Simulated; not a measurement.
Ligand exchange: C2H6 + BH2I → C2H5I + BH3

Species: C2H6 (ethane) `CC`, singlet; BH2I `BI`, singlet; C2H5I (iodoethane) `CCI`, singlet; BH3 (borane) `B`, singlet. The partners trade H for I: C–H and B–I bonds give way to C–I and B–H.

Shapes, held fixed at every level: PBE0-D4/def2-TZVP. Programs: an electronic-structure code. The zero-point and thermal change to 298 K, harmonic and unscaled (PBE0-D4/def2-TZVP), is -6.7 kJ/mol.

```csv
level,kind,ΔH(298 K) (kJ/mol),less CCSD(T)/def2-TZVPP,core time (sum over the molecules)
HF/def2-TZVPP,Hartree–Fock,+109.5,-3.7,–
SPW92/def2-TZVPP,LDA,+126.2,+13.0,5.6 s
r2SCAN-D4/def2-TZVPP,meta-GGA,+119.1,+5.9,19 s
B3LYP-D4/def2-TZVPP,global hybrid,+110.6,-2.6,14 s
r2SCAN0-D4/def2-TZVPP,global hybrid,+119.4,+6.2,19 s
wB97M-V/def2-TZVPP,range-separated hybrid,+112.1,-1.1,43 s
CCSD(T)/def2-TZVPP,coupled cluster or CI,+113.2,0.0,3.1 min
```

The highest level, CCSD(T)/def2-TZVPP, gives ΔH(298 K) = +113.2 kJ/mol; the levels span +109.5 to +126.2. The column of differences is taken from that level and isn't an error. No measured value is set beside it here. For atoms past krypton def2 sets carry core potentials with scalar relativity. Outer-core shells of I are correlated, in sets that cover them unevenly. Core time is wall time times threads, on shared x86 and Arm servers, and rough.

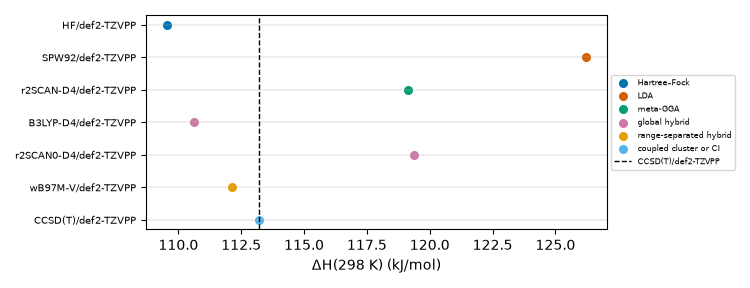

The values of the table, level by level.

Run times: 28 timed runs behind this (inputs of 4 to 8 atoms) took 0.35 to 51 s of wall time each (median 1.4 s), on 2 to 4 threads of Arm Neoverse V1 or Arm Neoverse V2 (where recorded). For example: B3LYP-D4/def2-TZVPP single point (4 runs), 0.55 to 1.9 s each; PBE0-D4/def2-TZVP vibrational analysis (4 runs), 3.5 to 51 s each. This isn't a like-for-like benchmark. Some hosts were shared, and the program was a development build.
